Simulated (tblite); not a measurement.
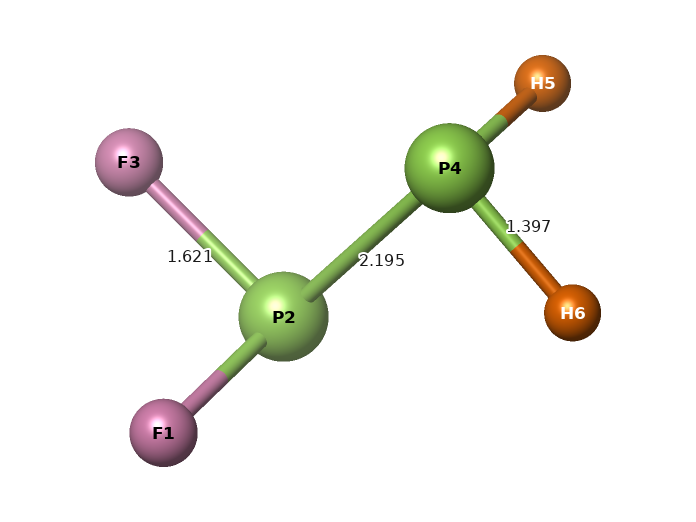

Bond lengths are marked in Å; every bond is drawn as one stick. Computed geometry: GFN2-xTB optimisation. A GFN2-xTB frequency run at this geometry shows a minimum.

Q: Assign a bond order to each marked bond.

A: P2–F3 single; P2–P4 single; P4–H6 single.

Q: Give the structure as SMILES.

A: FP(F)P
